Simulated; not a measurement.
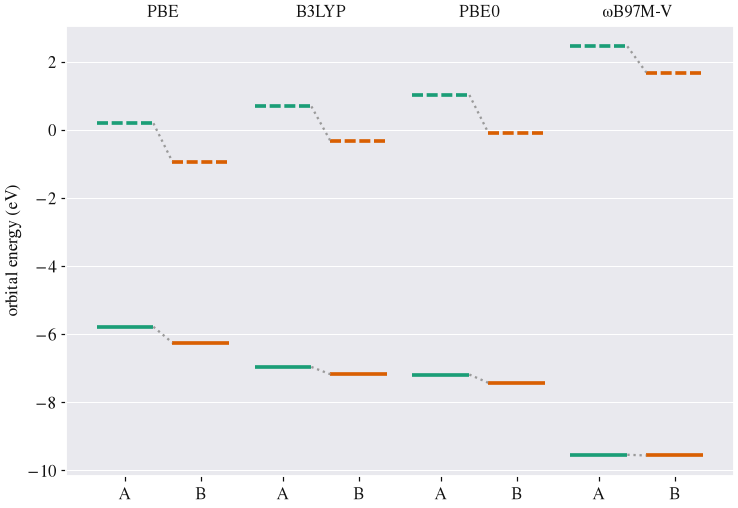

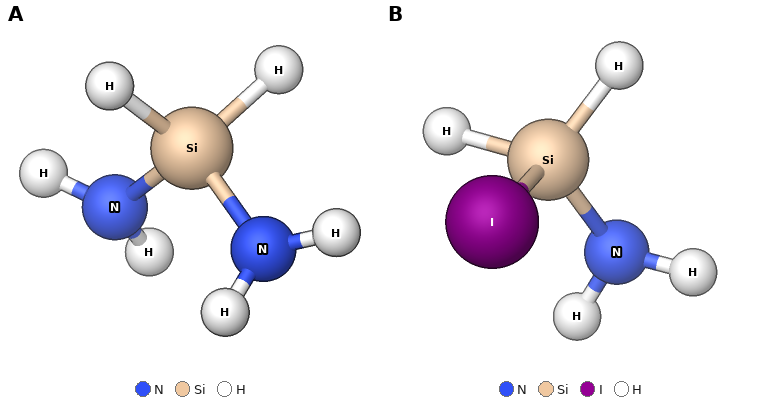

One change: A, SiN₂H₆ (SMILES N[SiH2]N), becomes B, SiNH₄I (SMILES N[SiH2]I). NH₂ on Si is replaced by I. HOMO (solid) and LUMO (dashed) computed in def2-TZVPP at PBE0-D4/def2-TZVP geometries, both minima by their frequencies, gas phase. Empty levels above zero depend strongly on the basis.

> What does the change do to HOMO and LUMO?

PBE: the HOMO falls by 0.47 eV, the LUMO falls by 1.13 eV, and the separation goes from 5.97 to 5.31 eV. B3LYP: the HOMO falls by 0.21 eV, the LUMO falls by 1.01 eV, and the separation goes from 7.65 to 6.85 eV. PBE0: the HOMO falls by 0.24 eV, the LUMO falls by 1.11 eV, and the separation goes from 8.20 to 7.34 eV. ωB97M-V: the HOMO falls by 0.02 eV, the LUMO falls by 0.77 eV, and the separation goes from 11.99 to 11.24 eV.

> Do the functionals agree on the effect?

They agree on the direction for both levels; the HOMO shift lies between −0.47 and −0.02 eV and the LUMO shift between −1.13 and −0.77 eV, while the separations themselves differ by up to 6.0 eV between functionals.

Caveats: core potentials past krypton; spin-orbit coupling is left out, and with I it can shift these values.
